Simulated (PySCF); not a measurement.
**What a change does: NMR shielding calculation on C4H5FOSi**

System: C4H5FOSi, SMILES Fc1coc([SiH3])c1.
Method of run 1: GIAO PBE0/6-31G* NMR shielding, non-relativistic, gas phase (PySCF 2.14.0).

The geometry comes from this level: PBE0-D3(BJ)/def2-SVP. Text and figures count atoms from 1; the logs count them from 0 in places.

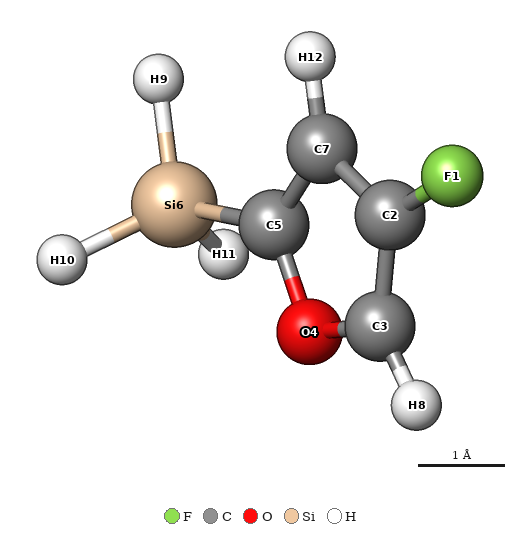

Fig. 1: The structure (ball-and-stick view, seen at a tilt; atoms are numbered from 1 in the order of the input). Bond lengths as drawn: C–C 1.36 to 1.42 Å, C–F 1.32 Å, C–H 1.09 Å, C–O 1.35 to 1.36 Å, C–Si 1.87 Å and H–Si 1.49 Å.

**The input, run 1**
```
{"job": {"kind": "nmr", "xc": "PBE0", "basis": "6-31G*", "pop": true}, "charge": 0, "multiplicity": 1}
F     -2.842272     0.990394     1.085371
C     -1.793547     0.393502     0.548398
C     -1.789580    -0.799832    -0.113795
O     -0.531794    -1.073772    -0.506121
C      0.283568    -0.062412    -0.103588
Si     2.106000    -0.153716    -0.506144
C     -0.459745     0.880784     0.562072
H     -2.566922    -1.517639    -0.357955
H      2.750247     1.018932     0.153116
H      2.333442    -0.089607    -1.980605
H      2.695510    -1.422255     0.014376
H     -0.104937     1.809610     1.002834
```

The first line tells a small driver script what to run in PySCF; the rest is the geometry in Å.

Launched with:
```bash
OMP_NUM_THREADS=1 python <driver script> task.json out
```

Hardware: 1 CPU thread, shared host.

**Output (run 1)**
```
coarse grid: 11240 points
cycle   1  E = -619.4454022670  dE =  1.174e+00  |g| = 5.195e-01  |ddm| = 3.496e+00
cycle   2  E = -619.4097517866  dE =  3.565e-02  |g| = 7.006e-01  |ddm| = 8.982e-01
cycle   3  E = -619.4928835349  dE = -8.313e-02  |g| = 1.155e-01  |ddm| = 5.535e-01
cycle   4  E = -619.4952935408  dE = -2.410e-03  |g| = 5.047e-02  |ddm| = 1.368e-01
cycle   5  E = -619.4958570481  dE = -5.635e-04  |g| = 1.037e-02  |ddm| = 5.198e-02
cycle   6  E = -619.4958824040  dE = -2.536e-05  |g| = 3.183e-03  |ddm| = 1.276e-02
cycle   7  E = -619.4958847613  dE = -2.357e-06  |g| = 8.537e-04  |ddm| = 3.411e-03
final grid: 106432 points
cycle   8  E = -619.4417415889  dE = -9.199e-06  |g| = 9.757e-03  |ddm| = 1.962e-02
cycle   9  E = -619.4417093699  dE =  3.222e-05  |g| = 1.629e-02  |ddm| = 1.820e-02
cycle  10  E = -619.4417601142  dE = -5.074e-05  |g| = 1.650e-03  |ddm| = 1.194e-02
cycle  11  E = -619.4417607987  dE = -6.845e-07  |g| = 2.650e-04  |ddm| = 1.752e-03
cycle  12  E = -619.4417608130  dE = -1.428e-08  |g| = 7.447e-05  |ddm| = 3.252e-04
cycle  13  E = -619.4417608142  dE = -1.155e-09  |g| = 1.086e-05  |ddm| = 8.224e-05
cycle  14  E = -619.4417608142  dE = -1.785e-11  |g| = 6.385e-06  |ddm| = 1.808e-05
converged SCF energy = -619.4417608142

GIAO shielding tensors (ppm)
atom      isotropic    diamagn.    paramagn.     s11        s22        s33       span
  0 F      365.440     468.368    -102.928    304.133    319.291    472.898    168.765
  1 C       47.985     252.248    -204.263     -0.334     51.593     92.697     93.030
  2 C       67.817     257.777    -189.960     12.734     59.598    131.119    118.385
  3 O       73.899     397.422    -323.523    -62.103     -4.343    288.144    350.247
  4 C       57.032     253.943    -196.911     -3.180     49.158    125.119    128.300
  5 Si     468.258     883.351    -415.093    448.424    465.774    490.575     42.151
  6 C       81.164     262.022    -180.858      0.835     81.199    161.460    160.625
  7 H       24.715      28.477      -3.762     22.467     25.440     26.238      3.771
  8 H       27.487      29.455      -1.968     23.972     26.792     31.698      7.725
  9 H       27.353      29.057      -1.704     24.347     25.491     32.221      7.874
 10 H       27.336      29.108      -1.772     24.206     25.672     32.131      7.925
 11 H       25.566      30.889      -5.323     23.637     25.193     27.869      4.232
```

The input of run 2 differs as follows (lines with − go, lines with + come):
```diff
-"basis": "6-31G*"
+"basis": "pcSseg-2"
```

Predict how the results change.

The total energy of run 2 is 106.6 kcal/mol lower, which measures the change of settings and not a stability. The HOMO goes from −6.61 to −6.89 eV. The LUMO goes from −0.16 to −0.61 eV. The dipole moment goes from 0.35 to 0.60 D. Of all shieldings, the largest change is that of Si6, by −44.5 ppm. The number of SCF iterations is the same. The basis functions go from 112 to 329.

**Output (run 2)**
```
coarse grid: 11240 points
cycle   1  E = -619.5618315174  dE =  1.157e+00  |g| = 5.443e-01  |ddm| = 2.778e+00
cycle   2  E = -619.5219407842  dE =  3.989e-02  |g| = 7.366e-01  |ddm| = 7.339e-01
cycle   3  E = -619.6074462856  dE = -8.551e-02  |g| = 1.328e-01  |ddm| = 4.222e-01
cycle   4  E = -619.6102297235  dE = -2.783e-03  |g| = 5.995e-02  |ddm| = 1.168e-01
cycle   5  E = -619.6109833461  dE = -7.536e-04  |g| = 1.160e-02  |ddm| = 4.883e-02
cycle   6  E = -619.6110084674  dE = -2.512e-05  |g| = 4.960e-03  |ddm| = 1.147e-02
cycle   7  E = -619.6110140811  dE = -5.614e-06  |g| = 7.458e-04  |ddm| = 3.597e-03
final grid: 106432 points
cycle   8  E = -619.6116799361  dE = -6.834e-05  |g| = 9.197e-03  |ddm| = 4.514e-02
cycle   9  E = -619.6116509238  dE =  2.901e-05  |g| = 1.560e-02  |ddm| = 1.278e-02
cycle  10  E = -619.6116951025  dE = -4.418e-05  |g| = 1.666e-03  |ddm| = 8.143e-03
cycle  11  E = -619.6116957411  dE = -6.386e-07  |g| = 4.448e-04  |ddm| = 1.414e-03
cycle  12  E = -619.6116957794  dE = -3.825e-08  |g| = 1.571e-04  |ddm| = 4.309e-04
cycle  13  E = -619.6116957838  dE = -4.411e-09  |g| = 2.332e-05  |ddm| = 1.464e-04
cycle  14  E = -619.6116957839  dE = -8.993e-11  |g| = 4.555e-06  |ddm| = 2.110e-05
converged SCF energy = -619.6116957839

GIAO shielding tensors (ppm)
atom      isotropic    diamagn.    paramagn.     s11        s22        s33       span
  0 F      354.997     463.148    -108.151    289.419    313.503    462.069    172.649
  1 C       17.779     252.486    -234.707    -40.777     25.221     68.893    109.670
  2 C       43.648     256.831    -213.183    -19.401     36.191    114.154    133.555
  3 O       38.212     390.368    -352.156   -108.930    -51.346    274.913    383.843
  4 C       27.842     254.442    -226.600    -42.474     18.645    107.354    149.828
  5 Si     423.782     878.027    -454.245    405.102    414.133    452.110     47.008
  6 C       58.614     258.388    -199.774    -32.964     60.409    148.397    181.361
  7 H       23.510      30.126      -6.617     21.470     23.575     25.485      4.015
  8 H       26.943      29.142      -2.199     23.446     26.224     31.160      7.714
  9 H       26.770      28.747      -1.977     23.957     24.842     31.511      7.554
 10 H       26.777      28.835      -2.059     23.837     25.051     31.442      7.605
 11 H       24.305      31.994      -7.688     22.796     23.205     26.915      4.119
```

**The two runs side by side**

| quantity | run 1 | run 2 |
| --- | --- | --- |
| outcome | converged | converged |
| total energy (hartree) | −619.441761 | −619.611696 |
| HOMO (eV) | −6.61 | −6.89 |
| LUMO (eV) | −0.16 | −0.61 |
| dipole moment (D) | 0.35 | 0.60 |
| shielding of F1 (ppm) | 365.4 | 355.0 |
| shielding of C2 (ppm) | 48.0 | 17.8 |
| shielding of C3 (ppm) | 67.8 | 43.6 |
| shielding of O4 (ppm) | 73.9 | 38.2 |
| shielding of C5 (ppm) | 57.0 | 27.8 |
| shielding of Si6 (ppm) | 468.3 | 423.8 |
| shielding of C7 (ppm) | 81.2 | 58.6 |
| SCF iterations | 14 | 14 |
| basis functions | 112 | 329 |
| wall time (shared host) | 16 s | 84 s |

Hardware for the timed runs behind this: one thread of Arm Neoverse N1. The machines were shared with other jobs.
